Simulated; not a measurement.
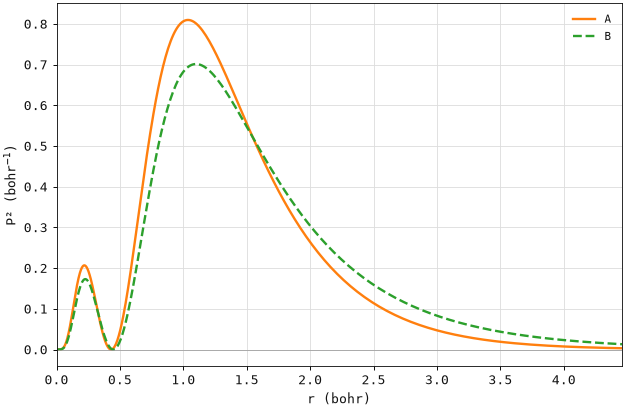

Two nuclei with the same 46 electrons, [Kr] 4d10, were computed: Ag⁺; Pd. The calculation used the in-house radial solver at this level: scalar-relativistic Kohn-Sham, LDA (Slater exchange, Perdew-Wang correlation), spin-unpolarised, spherical densities, finite nucleus.

The plot shows P² of the 4d orbital in both runs (large components where relativistic).

Question: Which curve belongs to which run?

Answer: A is Ag⁺ (⟨r⟩ = 1.39 bohr, eigenvalue −15.9 eV); B is Pd (⟨r⟩ = 1.59 bohr, eigenvalue −4.31 eV). The larger nuclear charge pulls the orbital in.

Cost: of two timed runs behind this, the shorter took 6.3 s of wall time and the longer 9 s, on one thread (processor not recorded).
